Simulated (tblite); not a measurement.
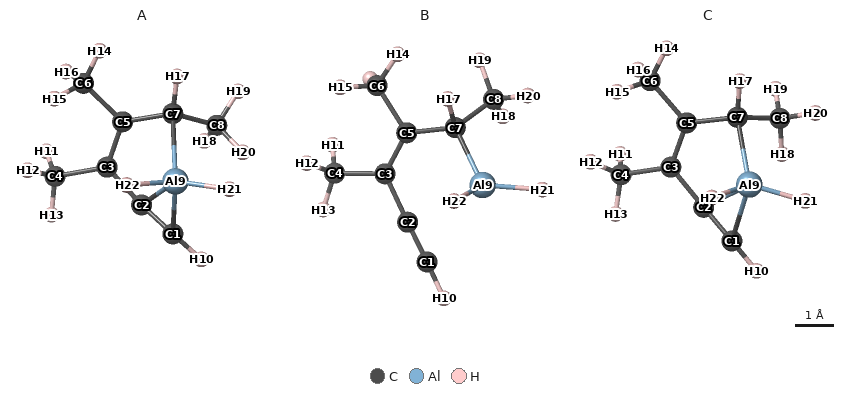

3 geometries from one relaxation of C$_{8}$H$_{13}$Al, in shuffled order. A ball-and-stick model, seen at a tilt.

Theory: GFN2-xTB geometry optimisation, gas phase (tblite). 

Put them in the order of the run, from the start to the converged end.

Answer. B, C, A. They are steps 0, 98, 220, at +90.5 kJ/mol, +6.93 kJ/mol relative to the last. Over 220 geometry steps the energy falls by 90.5 kJ/mol. H20 moves most after the best rigid fit: 1.58 Å. Largest moves by element: H 1.58 Å, C 1.08 Å, Al 0.66 Å. Among the contacts that change: C1–Al9 3.083 → 2.171 Å, C2–Al9 2.913 → 2.431 Å, C3–Al9 3.315 → 2.872 Å, C7–Al9 1.970 → 2.176 Å. New bonds form: C1–Al9 (3.08 → 2.17 Å). Bond angles that change, for instance: C2–C1–H10 178.2° → 139.2°, C5–C7–Al9 118.4° → 94.2°, C1–C2–C3 178.6° → 155.9°. Among other motions, torsion angles change about C7–Al9 by about 30°. The run took 2.2 s on 1 thread of Arm Neoverse V1, with other jobs on the host.
